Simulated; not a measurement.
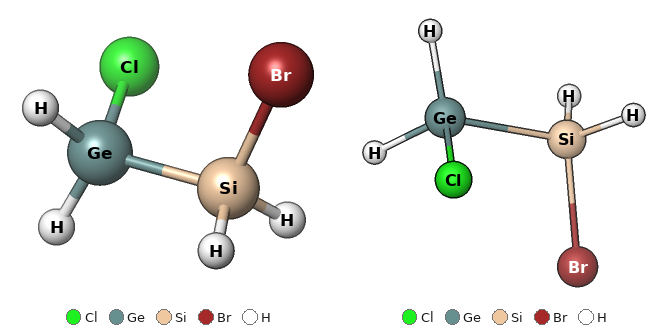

The same structure drawn twice, from different directions.

The geometry was computed by an optimisation with PBE0-D4/def2-TZVP.

Question: Count the atoms of each element.

Answer: BrClGeH₄Si, 8 atoms: 1 bromine, 1 chlorine, 1 germanium, 4 hydrogen and 1 silicon.

Question: Give a SMILES string for it.

Answer: [Cl][GeH2][SiH2]Br

Question: Name functional groups in it.

Answer: Among them: Si–H bond.

More results for the same structure follow; atom numbers are the same in all pictures, views and colours differ.

## Symmetry

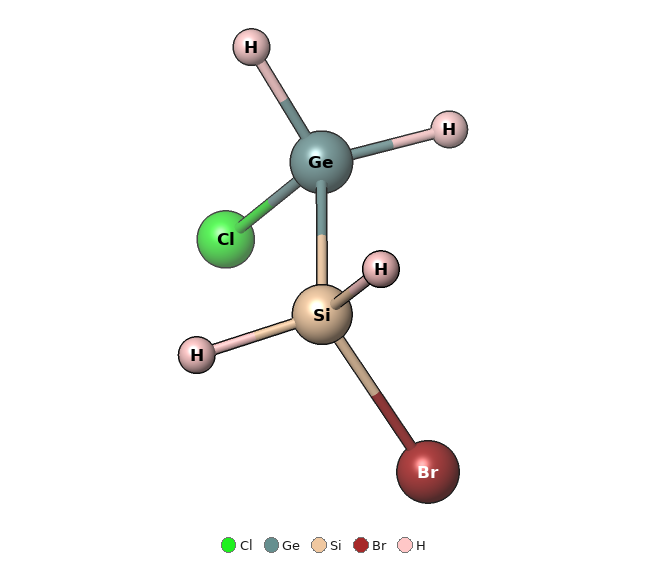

Depth is shown by fading: the farther an atom, the more it takes the colour of the background.

Question: Which symmetry elements does this geometry have?

Answer: It has no symmetry element but the identity, so the point group is C1. The group has 1 operation. The geometry is chiral, and symmetry allows a dipole moment.

## Charges

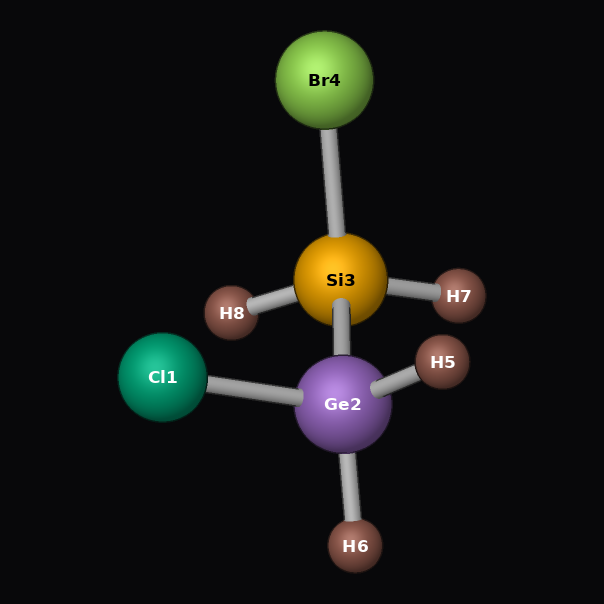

The questions are on Mulliken charges. Properties computed with RKS PBE-D4/def2-TZVPP.

Question: Which atom carries the highest charge (most positive or least negative)?

Answer: Ge2 (0.28 e).

Question: And the lowest?

Answer: Cl1 (−0.29 e).

List the Mulliken charges.

```csv
atom,value (e)
Cl1,−0.29
Ge2,0.28
Si3,0.22
Br4,−0.18
H5,0.01
H6,0.01
H7,−0.03
H8,−0.02
```

## Vibrations

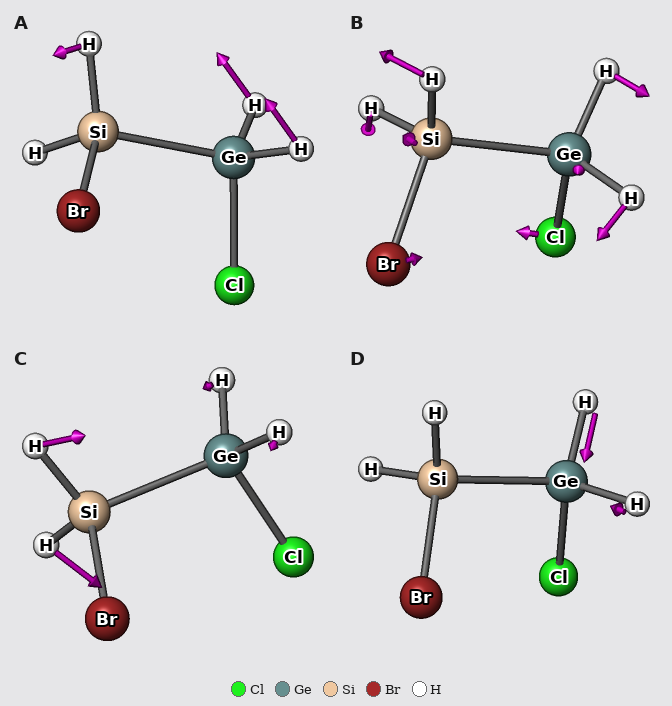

4 normal modes of one molecule or complex, as arrows. Harmonic vibrations computed with RKS PBE0-D4/def2-TZVP at a stationary point of the same level.

Question: Match the panels to the wavenumbers 70 cm⁻¹, 728 cm⁻¹, 925 cm⁻¹, 2146 cm⁻¹.

Answer: A: 728 cm⁻¹, angle bending
B: 70 cm⁻¹
C: 925 cm⁻¹, H–Si–H bending
D: 2146 cm⁻¹, Ge–H stretching

## Electronic properties

Properties computed with RKS revPBE-D4/def2-TZVPP.

Computed properties:

- HOMO energy (Kohn–Sham orbital): −6.81 eV
- LUMO energy (Kohn–Sham orbital): −1.80 eV
- HOMO–LUMO gap: 5.01 eV
- dispersion correction: −54.7 kJ/mol

Mulliken values depend strongly on the basis set and can even reverse the polarity of a bond.

Wall-clock times with 8 atoms in the input: revPBE-D4/def2-TZVPP single point, 1.4 s; PBE-D4/def2-TZVPP single point, 2 s; PBE0-D4/def2-TZVP relaxation, 37 s; PBE0-D4/def2-TZVP vibrational analysis, 2 min. They ran on 4 threads (processor not recorded). This isn't a like-for-like benchmark. The program was a development build.
